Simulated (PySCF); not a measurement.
# Run report: C8H10O2, geometry relaxation (part 1 of 2)

System: C8H10O2, SMILES COc1ccc(OC)cc1.
Method: PBE0-D3(BJ)/def2-SVP geometry optimisation from a GFN2-xTB Hessian, gas phase (PySCF 2.14.0).

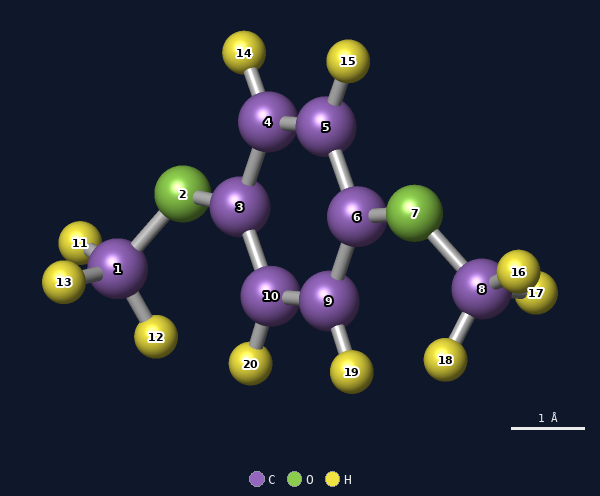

Figure 1. The input geometry (ball-and-stick view, seen at a tilt; atoms are numbered from 1 in the order of the input). Bond lengths as drawn: C–C 1.37 to 1.40 Å, C–H 1.08 to 1.10 Å and C–O 1.37 to 1.41 Å.

Input file
```
{"job": {"kind": "geom", "xc": "PBE0", "basis": "def2-SVP", "d3": "d3bj", "grid": 1, "maxiter": 40}, "charge": 0, "multiplicity": 1}
C      3.452969     0.860355     0.072436
O      2.806708    -0.264693    -0.467115
C      1.440631    -0.304802    -0.436921
C      0.867882    -1.578265    -0.391886
C     -0.497503    -1.730865    -0.359616
C     -1.338733    -0.615539    -0.371801
O     -2.679810    -0.878523    -0.338825
C     -3.556516     0.050885    -0.923731
C     -0.772275     0.648718    -0.415345
C      0.607636     0.802956    -0.447364
H      4.518967     0.678760    -0.055980
H      3.177352     1.777658    -0.458727
H      3.233801     0.978842     1.138935
H      1.521967    -2.435384    -0.383299
H     -0.945228    -2.711100    -0.324328
H     -4.556662    -0.355141    -0.779805
H     -3.365645     0.166585    -1.996010
H     -3.491598     1.029326    -0.435906
H     -1.386063     1.535810    -0.425651
H      1.009247     1.803632    -0.480479
```

The first line tells a small driver script what to run in PySCF; the rest is the geometry in Å.

Launched with:
```bash
OMP_NUM_THREADS=1 python <driver script> task.json out
```

What the program printed
```
step      E/eV     max force
  0    -12529.18159   0.7582
  1    -12529.25040   0.2315
  2    -12529.27241   0.4489
  3    -12529.24797   0.9005
  4    -12529.28288   0.3053
  5    -12529.29679   0.1716
  6    -12529.30951   0.5174
  7    -12529.31373   0.6637
  8    -12529.32525   0.3547
  9    -12529.31863   0.5256
 10    -12529.33459   0.2297
 11    -12529.33473   0.4611
 12    -12529.34082   0.1389
 13    -12529.34028   0.2847
 14    -12529.34422   0.1019
 15    -12529.34485   0.0836
 16    -12529.34576   0.0488
 17    -12529.34599   0.0262
 18    -12529.34601   0.0183
```

Trajectory as extended XYZ (Å, eV, eV/Å), 19 frames, from step=0 to step=18
```
20
Properties=species:S:1:pos:R:3:forces:R:3 step=0 energy=-12529.18159
C     3.4530    0.8604    0.0724   -0.3090  -0.4100  -0.3820
O     2.8067   -0.2647   -0.4671   -0.3730   0.0900   0.0900
C     1.4406   -0.3048   -0.4369    0.7190  -0.2060   0.1210
C     0.8679   -1.5783   -0.3919    0.0910   0.2080  -0.0040
C    -0.4975   -1.7309   -0.3596   -0.1320   0.1780  -0.0060
C    -1.3387   -0.6155   -0.3718   -0.6560  -0.3650  -0.1060
O    -2.6798   -0.8785   -0.3388    0.3530   0.1580  -0.1020
C    -3.5565    0.0509   -0.9237    0.3900  -0.3100   0.4020
C    -0.7723    0.6487   -0.4153   -0.1680  -0.0370  -0.0760
C     0.6076    0.8030   -0.4474    0.1630   0.0060   0.0760
H     4.5190    0.6788   -0.0560    0.3260   0.0500  -0.0120
H     3.1774    1.7777   -0.4587    0.0470   0.2980  -0.0950
H     3.2338    0.9788    1.1389   -0.1180   0.0700   0.2970
H     1.5220   -2.4354   -0.3833    0.3240  -0.3820   0.0160
H    -0.9452   -2.7111   -0.3243   -0.2330  -0.4450   0.0030
H    -4.5567   -0.3551   -0.7798   -0.3290  -0.0230   0.0120
H    -3.3656    0.1666   -1.9960    0.1000   0.0800  -0.2980
H    -3.4916    1.0293   -0.4359   -0.1130   0.2840   0.0810
H    -1.3861    1.5358   -0.4257   -0.3050   0.3470  -0.0180
H     1.0092    1.8036   -0.4805    0.2220   0.4070   0.0000
20
Properties=species:S:1:pos:R:3:forces:R:3 step=1 energy=-12529.25040
C     3.4406    0.8699    0.0673   -0.0600  -0.0910  -0.0740
O     2.8080   -0.2697   -0.4439   -0.1200   0.0310   0.0530
C     1.4496   -0.3208   -0.4223    0.2250  -0.0380   0.0390
C     0.8783   -1.5974   -0.3743    0.0510   0.0200   0.0100
C    -0.4929   -1.7547   -0.3661   -0.0610   0.0230  -0.0130
C    -1.3395   -0.6406   -0.4127   -0.1860  -0.1250  -0.0430
O    -2.6717   -0.9015   -0.3937    0.0230   0.1660  -0.0990
C    -3.5517    0.0725   -0.8878    0.1180  -0.0300   0.0370
C    -0.7755    0.6309   -0.4654   -0.0770   0.0100  -0.0300
C     0.6110    0.7896   -0.4619    0.0770   0.0080   0.0350
H     4.5188    0.6895   -0.0157    0.0630   0.0250   0.0070
H     3.1953    1.7834   -0.4992    0.0250   0.0480  -0.0450
H     3.1850    1.0311    1.1293   -0.0440   0.0420   0.0180
H     1.5422   -2.4582   -0.3432    0.0970  -0.1160   0.0130
H    -0.9449   -2.7427   -0.3251   -0.0700  -0.1460  -0.0020
H    -4.5586   -0.3573   -0.8091   -0.0300   0.0410  -0.0170
H    -3.3422    0.3079   -1.9515    0.0060   0.0110   0.1510
H    -3.5232    1.0119   -0.3020   -0.0210  -0.1000  -0.0330
H    -1.4014    1.5191   -0.5040   -0.0910   0.0940  -0.0100
H     1.0197    1.7962   -0.5001    0.0740   0.1250   0.0030
20
Properties=species:S:1:pos:R:3:forces:R:3 step=2 energy=-12529.27241
C     3.4287    0.8912    0.0602   -0.0050   0.1230   0.0780
O     2.8121   -0.2909   -0.3746    0.0050   0.1920   0.1070
C     1.4570   -0.3412   -0.3945    0.0070  -0.0140   0.0160
C     0.8848   -1.6205   -0.3658   -0.0290  -0.0180   0.0020
C    -0.4894   -1.7791   -0.3927    0.0320   0.0050  -0.0080
C    -1.3370   -0.6635   -0.4569    0.0000  -0.0380  -0.0100
O    -2.6660   -0.9251   -0.4598   -0.2160   0.3650  -0.1470
C    -3.5507    0.0949   -0.8597    0.1780   0.0540  -0.0570
C    -0.7727    0.6109   -0.4982    0.0360   0.0150   0.0010
C     0.6183    0.7713   -0.4549   -0.0220  -0.0110   0.0020
H     4.5142    0.6906    0.0547   -0.1890   0.0980   0.0170
H     3.2255    1.7600   -0.6092    0.0760  -0.2920   0.1770
H     3.1134    1.1594    1.0989    0.0830  -0.0680  -0.3990
H     1.5530   -2.4821   -0.3192   -0.0010  -0.0180   0.0080
H    -0.9445   -2.7701   -0.3630   -0.0060  -0.0290  -0.0040
H    -4.5599   -0.3384   -0.8050    0.0460   0.0580  -0.0210
H    -3.3530    0.4202   -1.9111   -0.0320  -0.0860   0.4160
H    -3.5158    0.9909   -0.1948    0.0260  -0.3430  -0.1850
H    -1.4017    1.5004   -0.5539    0.0020  -0.0060   0.0000
H     1.0308    1.7803   -0.4819    0.0080   0.0120   0.0080
20
Properties=species:S:1:pos:R:3:forces:R:3 step=3 energy=-12529.24797
C     3.4201    0.9212    0.0173   -0.2360   0.0810   0.2210
O     2.8051   -0.3218   -0.2709    0.5270   0.7190   0.1270
C     1.4593   -0.3698   -0.3206   -0.4940  -0.0430  -0.0830
C     0.8769   -1.6516   -0.3586   -0.1190  -0.0210   0.0130
C    -0.5053   -1.8050   -0.4285    0.1840  -0.1290   0.0290
C    -1.3465   -0.6809   -0.4675    0.3020   0.3250   0.1090
O    -2.6784   -0.9102   -0.4678   -0.0040  -0.3650   0.0490
C    -3.5326    0.1047   -0.8801   -0.2910  -0.0920  -0.0430
C    -0.7715    0.5969   -0.4550    0.2260  -0.0330   0.0520
C     0.6257    0.7530   -0.3627   -0.2490   0.0220  -0.0740
H     4.5069    0.7479   -0.0046   -0.1180  -0.0430   0.0090
H     3.1882    1.7325   -0.7243    0.0110  -0.5690   0.3030
H     3.1384    1.2882    1.0442    0.0970  -0.2030  -0.6310
H     1.5467   -2.5220   -0.3266   -0.1730   0.1740  -0.0160
H    -0.9691   -2.8033   -0.4467    0.1550   0.2840   0.0120
H    -4.5651   -0.2654   -0.8035    0.0860  -0.0980   0.0270
H    -3.3395    0.3748   -1.9221    0.0560   0.1880  -0.3810
H    -3.4585    1.0099   -0.2701    0.0450   0.2520   0.2700
H    -1.4030    1.4927   -0.4931    0.1570  -0.1670   0.0150
H     1.0492    1.7673   -0.3403   -0.1630  -0.2830  -0.0070
20
Properties=species:S:1:pos:R:3:forces:R:3 step=4 energy=-12529.28288
C     3.4181    0.8961    0.0502    0.0940   0.0360   0.0650
O     2.8079   -0.2851   -0.3744    0.0810  -0.0990   0.0110
C     1.4563   -0.3484   -0.3843   -0.1660   0.0810  -0.0330
C     0.8857   -1.6301   -0.3530   -0.0360  -0.0590   0.0000
C    -0.4913   -1.7908   -0.3884    0.0280  -0.0230   0.0010
C    -1.3399   -0.6742   -0.4621    0.1570   0.0760   0.0220
O    -2.6691   -0.9232   -0.4701   -0.1050   0.0540  -0.0650
C    -3.5360    0.1043   -0.8576   -0.0900   0.1320  -0.1160
C    -0.7761    0.6035   -0.5031    0.0710   0.0070   0.0280
C     0.6158    0.7656   -0.4494   -0.0620  -0.0210  -0.0180
H     4.5040    0.7257    0.0260   -0.0550  -0.0220   0.0050
H     3.1949    1.7607   -0.5980   -0.0190  -0.0080  -0.0790
H     3.1194    1.1471    1.0835   -0.0130   0.0670   0.0130
H     1.5565   -2.4943   -0.2997   -0.0870   0.0960  -0.0060
H    -0.9466   -2.7860   -0.3580    0.0520   0.0990  -0.0060
H    -4.5542   -0.3196   -0.8400    0.1570   0.0830  -0.0100
H    -3.3104    0.4572   -1.8908   -0.0570  -0.0540   0.2950
H    -3.5090    0.9807   -0.1715    0.0150  -0.2550  -0.1240
H    -1.4099    1.4930   -0.5636    0.0860  -0.0940   0.0090
H     1.0309    1.7771   -0.4771   -0.0510  -0.0980   0.0080
20
Properties=species:S:1:pos:R:3:forces:R:3 step=5 energy=-12529.29679
C     3.4154    0.9048    0.0308    0.0640   0.0780   0.0540
O     2.8069   -0.2962   -0.3395    0.0230  -0.0590   0.0270
C     1.4547   -0.3550   -0.3637   -0.0740   0.0410  -0.0110
C     0.8809   -1.6356   -0.3551   -0.0090  -0.0330   0.0010
C    -0.4948   -1.7922   -0.3980    0.0060  -0.0300   0.0000
C    -1.3402   -0.6733   -0.4565    0.0780   0.0490   0.0110
O    -2.6710   -0.9213   -0.4790    0.0690  -0.1090   0.0090
C    -3.5312    0.1029   -0.8704   -0.1390   0.0670  -0.0750
C    -0.7726    0.6022   -0.4710   -0.0010  -0.0090   0.0050
C     0.6177    0.7607   -0.4124   -0.0170   0.0040  -0.0060
H     4.5001    0.7217    0.0378   -0.0720   0.0180   0.0070
H     3.2083    1.7327   -0.6748    0.0090  -0.0960   0.0100
H     3.0975    1.2183    1.0447    0.0170   0.0320  -0.0870
H     1.5473   -2.5018   -0.3128   -0.0450   0.0560  -0.0030
H    -0.9519   -2.7860   -0.3861    0.0380   0.0700  -0.0060
H    -4.5511   -0.3095   -0.8469    0.0750   0.0320  -0.0080
H    -3.3066    0.4445   -1.8985   -0.0140   0.0400   0.0390
H    -3.4942    0.9776   -0.1958   -0.0090  -0.0380   0.0350
H    -1.4018    1.4937   -0.5158    0.0390  -0.0440  -0.0020
H     1.0337    1.7711   -0.4185   -0.0380  -0.0660   0.0020
20
Properties=species:S:1:pos:R:3:forces:R:3 step=6 energy=-12529.30951
C     3.4123    0.9219    0.0205   -0.2580  -0.0210  -0.0130
O     2.8096   -0.3250   -0.2443    0.0220   0.5120   0.0710
C     1.4560   -0.3700   -0.3241    0.0310  -0.0810   0.0180
C     0.8782   -1.6499   -0.3447   -0.0150   0.0260   0.0120
C    -0.4950   -1.8033   -0.4202    0.0250  -0.0070   0.0010
C    -1.3377   -0.6826   -0.4849    0.0060  -0.0400  -0.0080
O    -2.6680   -0.9369   -0.5397    0.0120   0.1310  -0.0350
C    -3.5315    0.1156   -0.8631    0.0390   0.0500  -0.0290
C    -0.7672    0.5897   -0.4792   -0.0120  -0.0100  -0.0070
C     0.6222    0.7454   -0.3901    0.0040   0.0080   0.0100
H     4.4930    0.7409    0.0460    0.0590   0.0080   0.0010
H     3.1998    1.6858   -0.7662    0.0490  -0.3320   0.2380
H     3.0943    1.3303    1.0090    0.0400  -0.1170  -0.3330
H     1.5403   -2.5166   -0.2959   -0.0010  -0.0010   0.0060
H    -0.9536   -2.7949   -0.4300    0.0210   0.0230  -0.0030
H    -4.5484   -0.2986   -0.8548    0.0040   0.0160  -0.0110
H    -3.3162    0.5198   -1.8735   -0.0160  -0.0070   0.1320
H    -3.4859    0.9495   -0.1334    0.0000  -0.1390  -0.0530
H    -1.3902    1.4830   -0.5335    0.0010   0.0020  -0.0040
H     1.0352    1.7552   -0.3791   -0.0130  -0.0210   0.0060
20
Properties=species:S:1:pos:R:3:forces:R:3 step=7 energy=-12529.31373
C     3.4004    0.9197    0.0442    0.1180   0.2150   0.1100
O     2.8140   -0.3171   -0.2314   -0.1500   0.0490   0.0330
C     1.4626   -0.3712   -0.3324   -0.0360  -0.0090  -0.0170
C     0.8893   -1.6528   -0.3411   -0.0330  -0.0070  -0.0040
C    -0.4828   -1.8102   -0.4367    0.0480   0.0380  -0.0120
C    -1.3282   -0.6917   -0.5340    0.0880  -0.0550   0.0250
O    -2.6533   -0.9521   -0.5966   -0.4580   0.4740  -0.0780
C    -3.5375    0.1273   -0.8219    0.4440  -0.1240   0.0180
C    -0.7627    0.5823   -0.5449    0.0690   0.0350   0.0170
C     0.6262    0.7415   -0.4344   -0.0030  -0.0460   0.0000
H     4.4862    0.7364    0.1387   -0.2360   0.1020  -0.0230
H     3.2294    1.6634   -0.7671    0.0830  -0.2030   0.1810
H     3.0195    1.3503    1.0015    0.1200  -0.1140  -0.3090
H     1.5539   -2.5175   -0.2658   -0.0360   0.0360   0.0030
H    -0.9382   -2.8028   -0.4364    0.0080   0.0120   0.0040
H    -4.5508   -0.2767   -0.7954   -0.1730  -0.1720  -0.0030
H    -3.3676    0.5878   -1.8151    0.0320  -0.0080   0.1160
H    -3.4646    0.9168   -0.0460    0.0840  -0.1710  -0.0740
H    -1.3869    1.4744   -0.6297    0.0390  -0.0490   0.0110
H     1.0382    1.7514   -0.4369   -0.0080  -0.0030   0.0030
20
Properties=species:S:1:pos:R:3:forces:R:3 step=8 energy=-12529.32525
C     3.4039    0.9156    0.0143    0.1530   0.1650   0.1070
O     2.7989   -0.3089   -0.2369    0.0220  -0.3020   0.0130
C     1.4517   -0.3654   -0.3165   -0.0590  -0.0030  -0.0330
C     0.8819   -1.6477   -0.3242   -0.0140   0.0030  -0.0100
C    -0.4876   -1.8079   -0.4211    0.0010   0.0260  -0.0050
C    -1.3320   -0.6909   -0.5173   -0.0130  -0.0040   0.0130
O    -2.6588   -0.9453   -0.5996    0.0260   0.0170  -0.0410
C    -3.5251    0.1234   -0.8382   -0.1020   0.2000  -0.0370
C    -0.7698    0.5841   -0.5146    0.0180  -0.0010   0.0230
C     0.6165    0.7462   -0.4043   -0.0160  -0.0050  -0.0100
H     4.4855    0.7268    0.1027   -0.1180   0.0430   0.0090
H     3.2398    1.6414   -0.8000    0.0130   0.0490  -0.0780
H     3.0330    1.3611    0.9564    0.0520   0.0380  -0.0100
H     1.5465   -2.5101   -0.2522    0.0160  -0.0120   0.0000
H    -0.9393   -2.8006   -0.4263   -0.0210  -0.0310   0.0030
H    -4.5373   -0.3113   -0.9070    0.1600   0.1560  -0.0150
H    -3.2810    0.6467   -1.7937   -0.1100  -0.1540   0.3000
H    -3.5110    0.8735   -0.0121   -0.0110  -0.2340  -0.2360
H    -1.3956    1.4730   -0.5925   -0.0080   0.0150   0.0130
H     1.0270    1.7554   -0.3984    0.0120   0.0340  -0.0070
20
Properties=species:S:1:pos:R:3:forces:R:3 step=9 energy=-12529.31863
C     3.4181    0.9256   -0.0061   -0.3100  -0.4110  -0.1060
O     2.7947   -0.3224   -0.1655    0.2830   0.1880   0.0370
C     1.4480   -0.3700   -0.2654   -0.0090  -0.0410  -0.0180
C     0.8758   -1.6514   -0.3043   -0.0790   0.0100  -0.0140
C    -0.4925   -1.8103   -0.4354    0.0570   0.0090   0.0080
C    -1.3363   -0.6930   -0.5304   -0.0720   0.0060   0.0060
O    -2.6628   -0.9518   -0.6525    0.1000   0.0350   0.0040
C    -3.5311    0.1218   -0.8676    0.1010  -0.2330   0.0520
C    -0.7711    0.5811   -0.4832    0.0130  -0.0350  -0.0130
C     0.6144    0.7422   -0.3450   -0.0900   0.0250  -0.0090
H     4.4912    0.7581    0.0142    0.3850  -0.1970   0.0230
H     3.2035    1.6119   -0.8310   -0.1350   0.1750  -0.2890
H     3.1246    1.4015    0.9319   -0.1600   0.2210   0.3590
H     1.5388   -2.5143   -0.2313    0.0220  -0.0320  -0.0090
H    -0.9445   -2.8029   -0.4693    0.0000  -0.0200   0.0030
H    -4.5461   -0.2798   -0.8843   -0.1770  -0.1370  -0.0050
H    -3.3364    0.6169   -1.8251    0.0970   0.1700  -0.2860
H    -3.4704    0.8705   -0.0711    0.0110   0.2110   0.2680
H    -1.3922    1.4727   -0.5515   -0.0400   0.0440  -0.0060
H     1.0215    1.7528   -0.3084    0.0040   0.0090  -0.0060
```

Time and hardware: the PySCF run behind this (20 atoms in its input) took 6 min on one thread of Arm Neoverse V1, with a peak memory of 0.78 GiB. The host was shared, so the time is rough.
